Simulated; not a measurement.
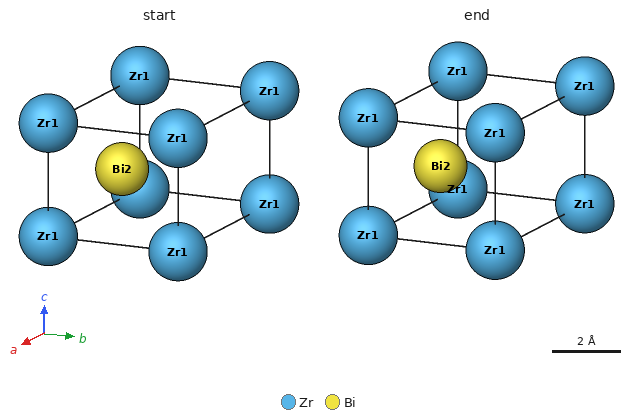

The structure of crystalline ZrBi (built on the WC type) before (left) and after (right) a relaxation, at one scale.

A spheres-only model of the cell of the calculation, seen from a free direction.

Theory: DFT PBEsol, scalar-relativistic, plane waves, PAW.

The input:
```yaml
crystal:
  lattice:
    - [3.9288561808, 0.0, 0.0]
    - [-1.9644280904, 3.4024892604, 0.0]
    - [0.0, 0.0, 3.8343689807]
  atoms:
    - { symbol: Zr, position: [0.0, 0.0, 0.0] }
    - { symbol: Bi, position: [0.6666666667, 0.3333333333, 0.5] }
basis:
  ecutwfc: 420
  ecutrho_ratio: 4
kpoints:
  mp_grid: { grid: [10, 10, 8] }
hamiltonian:
  xc: pbesol
scf:
  occupations: { method: gaussian, width: 0.05 }
output:
  forces: true
  stress: true
  eigenvalues: true
relax:
  f_tol: 0.01
  max_steps: 60
  cell: { stress_tol: 0.04 }
```

### What changed between the two?

The atoms keep their places relative to the cell (all moves are under 0.005 Å). The drawn cell changes as follows: a = b 3.929 → 3.843 Å (−2.2 %), c 3.834 → 3.979 Å (+3.8 %); the volume changes by −0.7 %. Among the contacts that change: Zr1–Bi2 2.970 → 2.980 Å. Bond angles that change, for instance: Bi2–Zr1–Bi2 80.4° → 83.8°, Zr1–Bi2–Zr1 80.4° → 83.8°, Bi2–Zr1–Bi2 82.8° → 80.3°. The space group stays P-6m2 (No. 187). Over 4 accepted moves (5 points after the start) the energy falls by 16.7 meV per cell of the calculation. All forces vanish by symmetry, so only the cell relaxes. Pressure: 0.69 GPa at the start and 0.00 GPa at the end. The SCF was repeated once at an unchanged geometry on a basis and grid sized afresh for the cell, which shifted the energy by less than 0.05 meV per cell of the calculation at most. The run took of the order of 70 core-seconds on a shared host.
